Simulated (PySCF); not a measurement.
# Si$_{4}$N$_{2}$H$_{11}$F: core-level calculation

- system: Si$_{4}$N$_{2}$H$_{11}$F, SMILES F[Si]([SiH3])(N[SiH3])N[SiH3]
- method: delta-SCF UKS SCAN, pcX-2 on the ionised atom, pcseg-1 elsewhere, spin-free X2C (PySCF 2.14.0)

Figures and captions count atoms from 1; the log counts them from 0 in places.

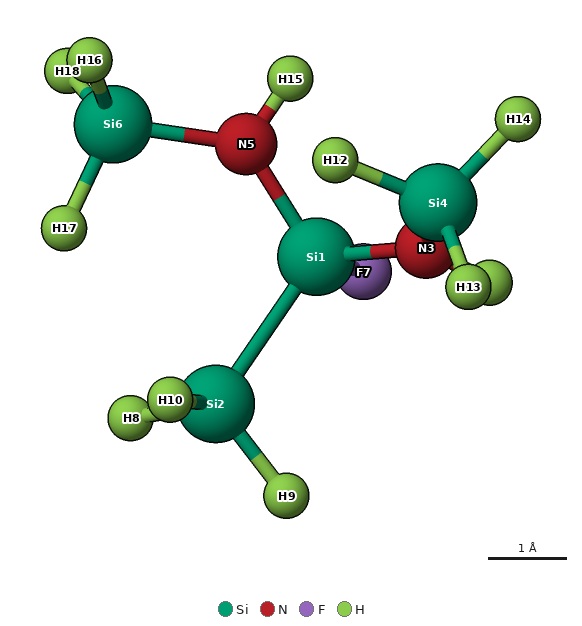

The structure (ball-and-stick view, seen at a tilt; atoms are numbered from 1 in the order of the input).

## The input
```
{"job": {"kind": "xps", "holes": 5}, "charge": 0, "multiplicity": 1}
Si    -0.427865    -0.803927     0.303072
Si    -2.009787     0.734984     1.077650
N      0.985116    -0.926716     1.292867
Si     2.397249     0.094541     1.328161
N      0.049602    -0.486722    -1.319156
Si    -0.609145     0.612370    -2.503247
F     -1.125645    -2.274065     0.457405
H     -3.299741     0.679096     0.324814
H     -2.280759     0.407981     2.512868
H     -1.463528     2.126152     1.008715
H      0.910125    -1.617477     2.036838
H      2.265988     1.073707     0.211211
H      2.521996     0.837008     2.620749
H      3.652576    -0.698191     1.144625
H      0.834154    -1.056914    -1.634323
H      0.450213     1.524681    -3.032210
H     -1.659983     1.420192    -1.818155
H     -1.221827    -0.101098    -3.665408
```

The first line tells a small driver script what to run in PySCF; the rest is the geometry in Å.

Launched with:
```bash
OMP_NUM_THREADS=1 python <driver script> task.json out
```

## Log
```
ground state, core basis on atom 0 (Si), 211 functions
  cycle   1  E = -1376.26325366  |g| = 8.02e-01
  cycle   2  E = -1376.00294212  |g| = 1.37e+00
  cycle   3  E = -1376.38601503  |g| = 9.01e-02
  cycle   4  E = -1376.38814626  |g| = 3.62e-02
  cycle   5  E = -1376.38837960  |g| = 1.63e-02
  cycle   6  E = -1376.38843456  |g| = 4.61e-03
  cycle   7  E = -1376.38844270  |g| = 1.04e-03
  cycle   8  E = -1376.38843980  |g| = 3.38e-04
  E(ground) = -1376.47644826 Eh
hole in Si 2p of atom 0
  cycle   1  E = -1372.07776245  |g| = 1.25e+00
  cycle   2  E = -1371.63567792  |g| = 1.38e+00
[... 60 cycles left out ...]
  cycle   1  E = -1349.98851917  |g| = 2.59e+00
  cycle   2  E = -1349.87686949  |g| = 2.15e+00
  cycle   3  E = -1350.84010187  |g| = 3.67e-01
  cycle   4  E = -1350.85306795  |g| = 2.86e-01
  cycle   5  E = -1350.89376889  |g| = 5.62e-02
  cycle   6  E = -1350.89506351  |g| = 2.32e-02
  cycle   7  E = -1350.89536434  |g| = 7.14e-03
  cycle   8  E = -1350.89538545  |g| = 3.09e-03
  cycle   9  E = -1350.89538823  |g| = 7.07e-04
  cycle  10  E = -1350.89538687  |g| = 2.15e-04
  E(ion) = -1351.03550663 Eh   <S^2> = 0.7568   hole on atom = 1.000   binding energy = 691.681 eV
```

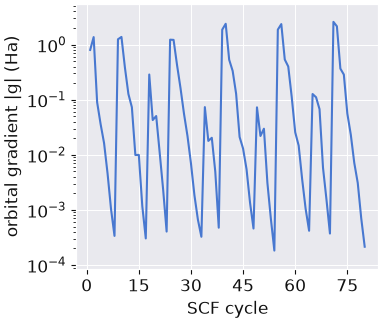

Convergence of the self-consistent field: orbital gradient |g| against the SCF cycle. All cycles printed in the log are drawn one after another.

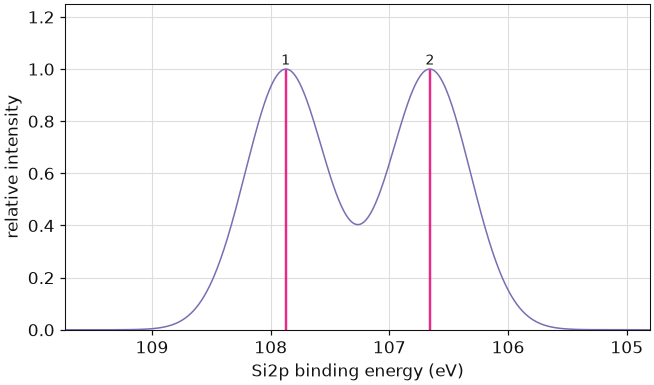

Si2p binding energies by ΔSCF of the atoms computed, labelled by atom number, with a Gaussian envelope of 0.8 eV full width. They run from 106.66 eV (atom 2) to 107.87 eV (atom 1).

## Summary

| quantity | value |
| --- | --- |
| outcome | converged |
| hardware | 1 CPU thread, shared host |
| wall time | 58 s |
| peak memory | 0.77 GiB |

Hardware: one thread of Arm Neoverse V2. The machine was shared with other jobs.
